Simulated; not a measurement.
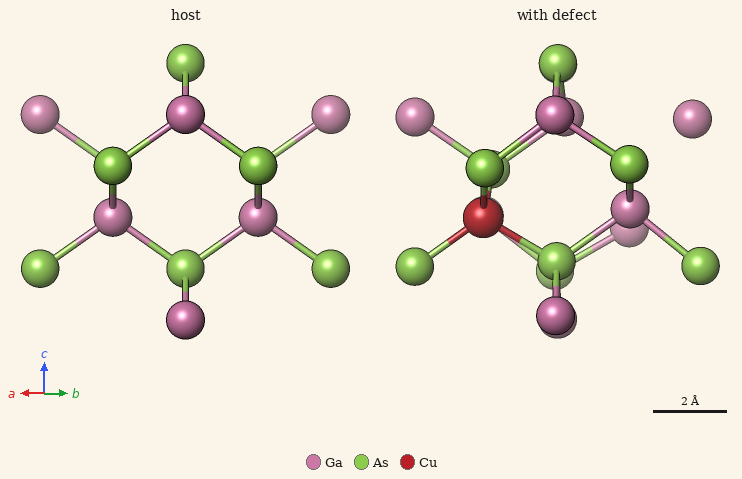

Left: perfect GaAs. Right: the same region with a pair of point defects, after relaxing the atoms in a supercell of 64 sites. Style: ball-and-stick. Shown: the atoms within 5.4 Å of one point, along [110].

Level of theory: DFT, PBEsol, PAW, plane waves. (plane-wave cutoff 420 eV; k-point mesh 1 × 1 × 1; mesh shifted by (0.25, 0.25, 0.25); no spin polarisation) Fermi-Dirac smearing of 0.01 eV. A uniform background neutralises the charged cell. The axes drawn are those of the host's conventional cell.

What kind of defect was made?

A gallium atom is replaced by copper and an arsenic atom is taken out (a vacancy), the two sites 4.7 Å apart.

The charge state of the cell is +1.

How does the lattice respond?

In the host the Ga atom has 4 As at 2.45 Å; the Cu atom ends with 4 As at 2.32 to 2.36 Å. Around the empty As site the host had 4 Ga at 2.45 Å; after relaxation the nearest atoms are 3 Ga at 2.17 to 2.24 Å. Of the host's atoms, a gallium atom moves furthest from its site, by 0.50 Å.

Limits of the set-up: the cell is charged, on a uniform background, and energies carry no finite-size correction.

The PBEsol relaxation behind this (63 atoms in its input) needed 9.8 s on one NVIDIA GB200 GPU, with 8 threads of Arm Neoverse V2. The command was `dft run in.yaml --threads 8 --pin off --max-ram 118750MiB --runs-dir r --events-out ev --progress --plain --backend cuda --devices 0, --max-vram 170GiB`. The machine was shared, and the program was a development build.
